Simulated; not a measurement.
```yaml
atoms:
  - { symbol: C, position_ang: [1.0459, -0.2842, -0.9248] }
  - { symbol: Cl, position_ang: [-0.2709, -1.8053, 1.9862] }
  - { symbol: Cl, position_ang: [1.2599, 0.9451, -2.2801] }
  - { symbol: Pb, position_ang: [-0.6822, 0.4141, 0.5486] }
  - { symbol: H, position_ang: [0.5580, 1.4352, 1.5428] }
  - { symbol: H, position_ang: [2.0262, -0.3614, -0.4369] }
  - { symbol: H, position_ang: [0.8123, -1.2333, -1.4272] }
```

Geometry: r2SCAN-D4/def2-SVPD; core potentials replace the inner electrons of Pb.

All numbers below come from isolated molecule in a Gaussian basis; Kohn-Sham density functional theory, functional PBE0.

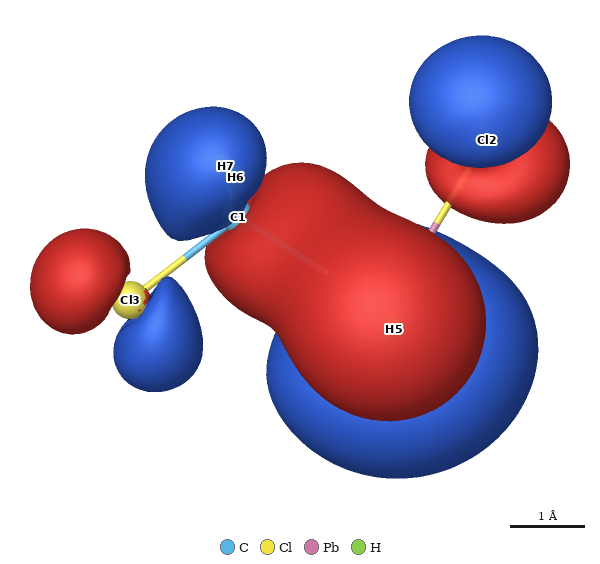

CH$_{3}$Cl$_{2}$Pb (SMILES Cl[CH2][PbH-][Cl]) (charge −1). The HOMO at ±0.06 Å⁻³ᐟ² (blue and red are the two phases), seen at a tilt.

### Describe this orbital and give its energy.

By Hirshfeld shares it lies mainly on Pb4 (about 50 %), H5 (about 15 %), C1 (about 15 %) and Cl2 (about 10 %). Its energy is −1.96 eV.

The run behind this (7 atoms in its input) took 1.8 s of wall time on 8 threads of Intel Xeon 6975P-C (Granite Rapids). The command was `dft run input.yaml --threads 8 --pin off --max-ram 13920MiB --events-out events.jsonl --progress --plain --runs-dir runs`. The host was shared, so the time is rough. The program was a development build.
